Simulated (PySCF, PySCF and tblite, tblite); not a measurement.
# C4H11NSi: a path driven as ring inversion, and NMR exchange

How fast is ring inversion in C4H11NSi (`C1C[SiH2]CCN1`), and when do the exchanging lines merge?

Computed with tblite 0.8.0 (tight binding) and PySCF 2.14.0 (DFT, with response routines of our own); each step states its level. Atoms count from 0 throughout.

### 1 The molecule as given

17 atoms, charge 0, multiplicity 1; geometry from: force field or distance geometry start.

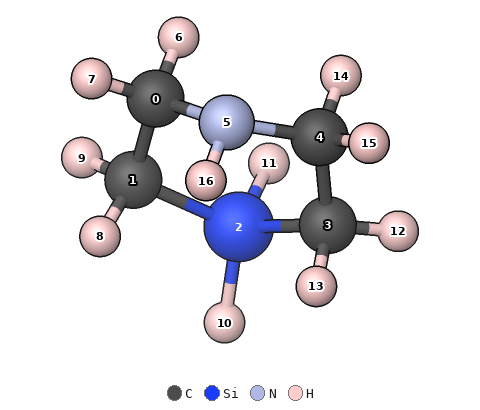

The starting geometry (carbon dark grey, silicon blue, nitrogen light blue, hydrogen pink), atoms numbered.

### 2 GFN2-xTB relaxation, start minimum

The job: settings as JSON, then the geometry in Å.

```
{"job": {"xc": "GFN2-xTB", "basis": "xTB", "kind": "relax"}, "charge": 0, "multiplicity": 1}
C      1.288000    -0.905300    -0.148200
C      1.407700     0.549800     0.328300
Si    -0.043900     1.599300    -0.177200
C     -1.491400     0.430700     0.089600
C     -1.160600    -1.006700    -0.341400
N      0.035600    -1.555900     0.289700
H      1.362100    -0.954600    -1.244300
H      2.130000    -1.474800     0.252100
H      1.487400     0.553700     1.433500
H      2.335200     0.981200    -0.044500
H     -0.176100     2.829200     0.645200
H      0.047200     1.953300    -1.618100
H     -2.379700     0.785500    -0.428500
H     -1.735400     0.420700     1.163300
H     -1.059600    -1.050700    -1.438400
H     -2.008800    -1.652000    -0.081200
H     -0.044700    -1.491400     1.310100
```

Launch:

```console
> OMP_NUM_THREADS=1 python ens_run.py task.json out
```

The driver reads the study from task.json and runs its stages one after another.

What it wrote:

```text
step      E/eV     max force
  0    -511.84963    1.106
  1    -511.89031    0.454
  2    -511.90647    0.251
  3    -511.91843    0.303
  4    -511.92557    0.243
  5    -511.92965    0.162
  6    -511.93250    0.137
  7    -511.93475    0.120
  8    -511.93601    0.076
  9    -511.93660    0.060
 10    -511.93699    0.054
 11    -511.93741    0.084
 12    -511.93780    0.071
 13    -511.93806    0.031
 14    -511.93823    0.029
 15    -511.93839    0.038
 16    -511.93854    0.040
 17    -511.93867    0.035
 18    -511.93878    0.027
 19    -511.93890    0.034
 20    -511.93902    0.040
 21    -511.93911    0.026
 22    -511.93917    0.016
 23    -511.93920    0.013
 24    -511.93923    0.018
 25    -511.93925    0.013
 26    -511.93926    0.006
 27    -511.93927    0.006
 28    -511.93928    0.008
 29    -511.93929    0.009
 30    -511.93930    0.007
 31    -511.93931    0.008
 32    -511.93931    0.006
 33    -511.93932    0.005
 34    -511.93932    0.004
 35    -511.93932    0.004
 36    -511.93933    0.004
 37    -511.93933    0.005
 38    -511.93933    0.004
 39    -511.93934    0.003
 40    -511.93934    0.003
 41    -511.93934    0.004
 42    -511.93934    0.007
 43    -511.93935    0.009
 44    -511.93935    0.009
 45    -511.93936    0.007
 46    -511.93937    0.009
 47    -511.93938    0.007
 48    -511.93938    0.005
 49    -511.93938    0.004
 50    -511.93939    0.003
```

It took 0.4 s on 1 thread of Intel Xeon at 2.80GHz, shared host.

Relaxing gained 0.090 eV and moved the atoms by 0.04 Å on average (rms).

### 3 Relaxed scan, ring torsion 3 driven

The job: settings as JSON, then the geometry in Å.

```
{"job": {"xc": "GFN2-xTB", "basis": "xTB", "coordinate": [["t", [2, 3, 4, 5], 1.0]], "kind": "drive"}, "charge": 0, "multiplicity": 1}
C      1.273032    -0.888259    -0.135168
C      1.439024     0.559835     0.351955
Si    -0.052153     1.606452    -0.194259
C     -1.519368     0.435424     0.111189
C     -1.156939    -0.990429    -0.333023
N      0.042339    -1.536295     0.267166
H      1.310903    -0.913973    -1.228308
H      2.097542    -1.503941     0.241126
H      1.521585     0.553907     1.441455
H      2.378561     0.958510    -0.030276
H     -0.168179     2.834328     0.599303
H      0.051255     1.918578    -1.625451
H     -2.414968     0.756972    -0.420071
H     -1.775556     0.415330     1.173172
H     -1.015683    -1.011745    -1.417797
H     -1.977205    -1.675128    -0.090484
H     -0.041186    -1.507537     1.279562
```

What it wrote:

```text
point  coordinate     E/eV
  0     41.900     -511.90614
  1     28.300     -511.83813
  2     14.200     -511.77551
  3     -0.000     -511.76352
  4    -13.800     -511.77178
  5    -27.400     -511.77129
  6    -40.900     -511.74042
  7    -54.900     -511.69697
```

It took 3.3 s on 1 thread of Intel Xeon at 2.80GHz, shared host.

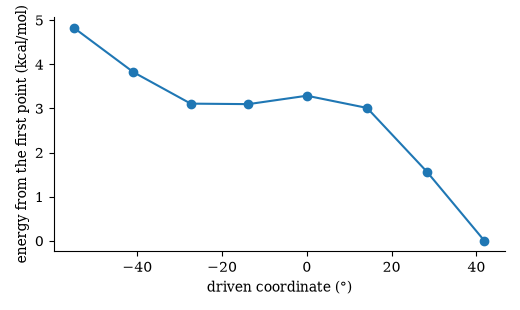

Energy along the scan.

### 4 Relaxed scan, ring torsion 5 driven

The job: settings as JSON, then the geometry in Å.

```
{"job": {"xc": "GFN2-xTB", "basis": "xTB", "coordinate": [["t", [4, 5, 0, 1], 1.0]], "kind": "drive"}, "charge": 0, "multiplicity": 1}
C      1.189791    -0.901656    -0.209364
C      1.522177     0.576085     0.055451
Si    -0.095964     1.564805     0.266044
C     -1.395791     0.406732    -0.498494
C     -1.235434    -1.041997     0.010549
N      0.062325    -1.393498     0.559981
H      0.956114    -1.053177    -1.265740
H      2.054734    -1.529311     0.032839
H      2.129357     0.648038     0.959373
H      2.133566     0.964967    -0.758727
H     -0.382200     1.799468     1.690061
H     -0.053135     2.845901    -0.443421
H     -1.267686     0.424511    -1.582461
H     -2.411625     0.748794    -0.306601
H     -1.428148    -1.739740    -0.813157
H     -1.973459    -1.244700     0.789494
H      0.145420    -1.056797     1.514057
```

What it wrote:

```text
point  coordinate     E/eV
  0     67.900     -511.72646
  1     54.700     -511.61756
  2     41.300     -511.48320
  3     26.700     -511.70111
  4     13.400     -511.67641
  5     -0.300     -511.65523
  6    -14.000     -511.65769
  7    -27.600     -511.68545
  8    -41.100     -511.72404
  9    -54.400     -511.75735
 10    -67.500     -511.76300
```

It took 4.5 s on 1 thread of Intel Xeon at 2.80GHz, shared host.

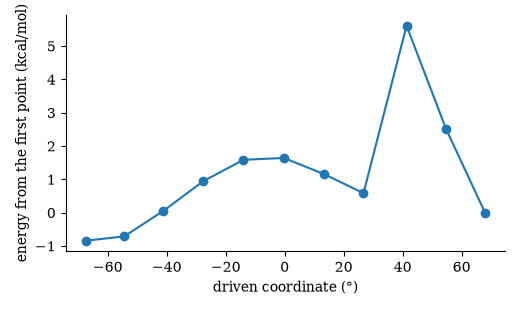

Energy along the scan.

### 5 Relaxed scan, ring torsion 1 driven

The job: settings as JSON, then the geometry in Å.

```
{"job": {"xc": "GFN2-xTB", "basis": "xTB", "coordinate": [["t", [0, 1, 2, 3], 1.0]], "kind": "drive"}, "charge": 0, "multiplicity": 1}
C      1.355975    -0.761682     0.002441
C      1.294651     0.665929     0.542098
Si    -0.128459     1.535336    -0.371519
C     -1.618143     0.426415     0.049013
C     -1.072161    -1.001378     0.093439
N      0.132493    -1.048557    -0.728407
H      2.178470    -0.855504    -0.711350
H      1.532680    -1.486287     0.817766
H      1.086230     0.659863     1.612024
H      2.251632     1.165807     0.414196
H     -0.319801     2.880872     0.193780
H      0.116665     1.637351    -1.809555
H     -2.386416     0.510109    -0.716914
H     -2.085381     0.694283     0.995060
H     -1.803092    -1.710360    -0.303713
H     -0.853591    -1.297966     1.130600
H      0.216689    -1.944667    -1.197289
```

What it wrote:

```text
point  coordinate     E/eV
  0     44.100     -511.74651
  1     29.800     -511.71726
  2     15.400     -511.70784
  3      0.900     -511.72713
  4    -13.400     -511.76904
  5    -27.600     -511.82431
  6    -41.400     -511.85007
```

It took 2.1 s on 1 thread of Intel Xeon at 2.80GHz, shared host.

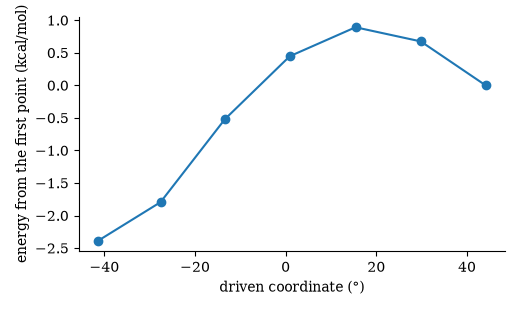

Energy along the scan.

### 6 Nudged elastic band, leg 1

The job: settings as JSON, then the geometry in Å.

```
{"job": {"xc": "GFN2-xTB", "basis": "xTB", "kind": "neb"}, "charge": 0, "multiplicity": 1}
C      1.273032    -0.888259    -0.135168
C      1.439024     0.559835     0.351955
Si    -0.052153     1.606452    -0.194259
C     -1.519368     0.435424     0.111189
C     -1.156939    -0.990429    -0.333023
N      0.042339    -1.536295     0.267166
H      1.310903    -0.913973    -1.228308
H      2.097542    -1.503941     0.241126
H      1.521585     0.553907     1.441455
H      2.378561     0.958510    -0.030276
H     -0.168179     2.834328     0.599303
H      0.051255     1.918578    -1.625451
H     -2.414968     0.756972    -0.420071
H     -1.775556     0.415330     1.173172
H     -1.015683    -1.011745    -1.417797
H     -1.977205    -1.675128    -0.090484
H     -0.041186    -1.507537     1.279562
```

What it wrote:

```text
image   E - E0 / eV
  0       0.0000
  1       0.0841
  2       0.1791
  3       0.1674
  4       0.2075
  5       0.1988
  6       0.1640
```

Wall time 3.3 s (1 thread of Intel Xeon at 2.80GHz, shared host); peak memory 0.2 GiB.

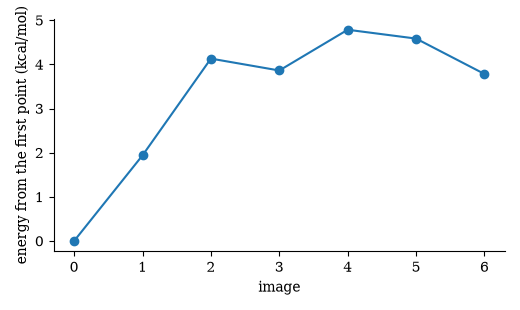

Energy along the band.

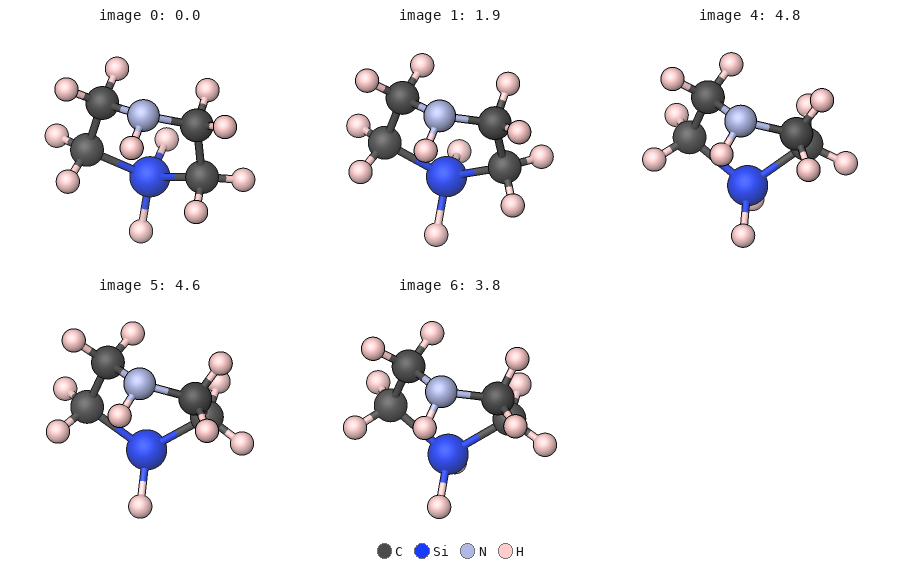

Images along the band, with energies in kcal/mol.

### 7 Saddle search, leg 1

The job: settings as JSON, then the geometry in Å.

```
{"job": {"xc": "GFN2-xTB", "basis": "xTB", "kind": "saddle"}, "charge": 0, "multiplicity": 1}
C      1.182852    -0.875305    -0.260182
C      1.502127     0.599148     0.057843
Si    -0.132831     1.554995     0.290791
C     -1.319029     0.376653    -0.606900
C     -1.252989    -0.987739     0.096472
N      0.080172    -1.423217     0.504782
H      0.941954    -0.989871    -1.319184
H      2.060179    -1.498187    -0.054624
H      2.113801     0.648253     0.960261
H      2.104380     1.021402    -0.747243
H     -0.507228     1.617966     1.713417
H     -0.107982     2.905478    -0.272265
H     -1.003370     0.266248    -1.645968
H     -2.352485     0.717546    -0.631908
H     -1.666890    -1.762958    -0.562007
H     -1.879286    -0.951168     0.991109
H      0.236626    -1.219243     1.485606
```

What it wrote:

```text
step      E/eV     max force
  0    -511.73190   0.0647
  1    -511.74884   0.0570
  2    -511.75693   0.0895
  3    -511.75860   0.0945
  4    -511.75513   0.0959
  5    -511.74949   0.0778
  6    -511.74426   0.0463
  7    -511.73886   0.0571
  8    -511.73261   0.0577
  9    -511.72646   0.0392
 10    -511.72037   0.1285
 11    -511.72335   0.0328
 12    -511.71739   0.0617
 13    -511.71167   0.0568
 14    -511.70497   0.1172
 15    -511.70885   0.0397
 16    -511.70672   0.0206
 17    -511.70259   0.0763
 18    -511.70510   0.0188
 19    -511.70293   0.0226
 20    -511.70106   0.0233
 21    -511.69960   0.0156
 22    -511.69801   0.0399
 23    -511.69892   0.0093
 24    -511.69812   0.0134
 25    -511.69750   0.0144
 26    -511.69711   0.0084
 27    -511.69684   0.0248
 28    -511.69697   0.0033
lowest wavenumbers (cm-1): -98.3 161.1 287.2 300.2 393.7 471.3
```

It took 10 s on 1 thread of Intel Xeon at 2.80GHz, shared host; peak memory 0.2 GiB.

Point group C1; 1 imaginary mode, 98i cm⁻¹, carried by N5, C4, H16, C1. It was not shown to link both ends.

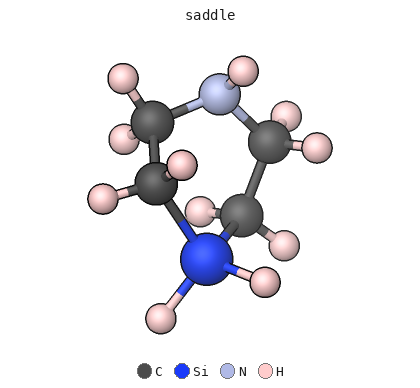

The saddle point.

### 8 Saddle search, leg 1

The job: settings as JSON, then the geometry in Å.

```
{"job": {"xc": "GFN2-xTB", "basis": "xTB", "kind": "saddle"}, "charge": 0, "multiplicity": 1}
C      1.188509    -0.809505    -0.367492
C      1.465165     0.572141     0.252402
Si    -0.125302     1.620435     0.166630
C     -1.340523     0.356592    -0.569766
C     -1.233829    -0.969659     0.187093
N      0.112855    -1.548404     0.256603
H      0.956692    -0.699893    -1.429284
H      2.083930    -1.435237    -0.292056
H      1.789461     0.433521     1.286079
H      2.295771     1.040116    -0.275840
H     -0.568116     2.022997     1.508525
H      0.018339     2.792102    -0.703331
H     -1.126620     0.190197    -1.625697
H     -2.375075     0.695198    -0.512230
H     -1.873826    -1.716325    -0.306426
H     -1.627638    -0.826973     1.199692
H      0.360208    -1.717303     1.225098
```

What it wrote:

```text
step      E/eV     max force
  0    -511.69697   0.1220
  1    -511.69728   0.1009
  2    -511.69552   0.2242
  3    -511.69707   0.0215
  4    -511.69678   0.0565
  5    -511.69691   0.0085
  6    -511.69685   0.0046
  7    -511.69685   0.0000
lowest wavenumbers (cm-1): -96.2 162.9 286.3 300.1 393.1 471.8
```

Run time: 4.9 s. Hardware: 1 thread of Intel Xeon at 2.80GHz, shared host; peak memory 0.2 GiB.

Point group C1; 1 imaginary mode, 96i cm⁻¹, carried by N5, C4, H16, C1. It was not shown to link both ends.

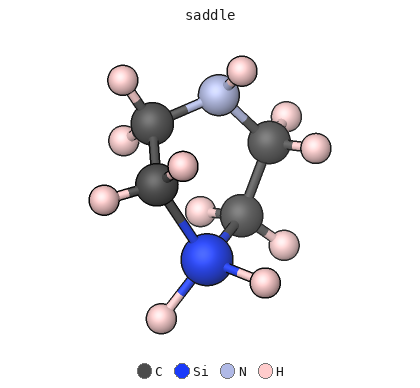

The saddle point.

### 9 Nudged elastic band, leg 2

The job: settings as JSON, then the geometry in Å.

```
{"job": {"xc": "GFN2-xTB", "basis": "xTB", "kind": "neb"}, "charge": 0, "multiplicity": 1}
C      1.189791    -0.901656    -0.209364
C      1.522177     0.576085     0.055451
Si    -0.095964     1.564805     0.266044
C     -1.395791     0.406732    -0.498494
C     -1.235434    -1.041997     0.010549
N      0.062325    -1.393498     0.559981
H      0.956114    -1.053177    -1.265740
H      2.054734    -1.529311     0.032839
H      2.129357     0.648038     0.959373
H      2.133566     0.964967    -0.758727
H     -0.382200     1.799468     1.690061
H     -0.053135     2.845901    -0.443421
H     -1.267686     0.424511    -1.582461
H     -2.411625     0.748794    -0.306601
H     -1.428148    -1.739740    -0.813157
H     -1.973459    -1.244700     0.789494
H      0.145420    -1.056797     1.514057
```

What it wrote:

```text
image   E - E0 / eV
  0       0.0000
  1       0.0115
  2       0.0429
  3       0.0776
  4       0.0889
  5       0.0748
  6       0.0628
```

It took 4.1 s on 1 thread of Intel Xeon at 2.80GHz, shared host; peak memory 0.2 GiB.

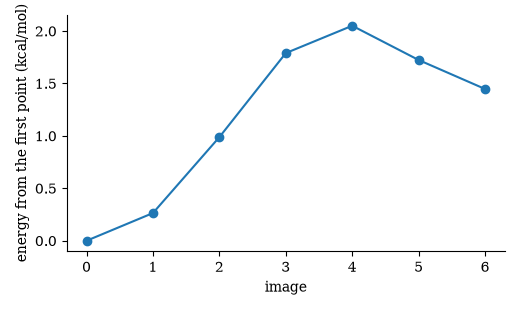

Energy along the band.

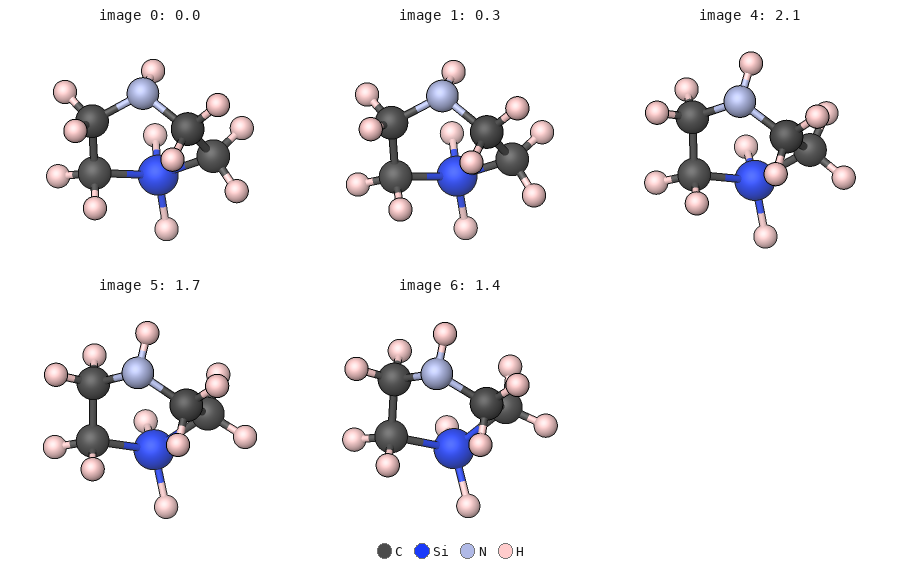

Images along the band, with energies in kcal/mol.

(Continued in part 2 of 3.)
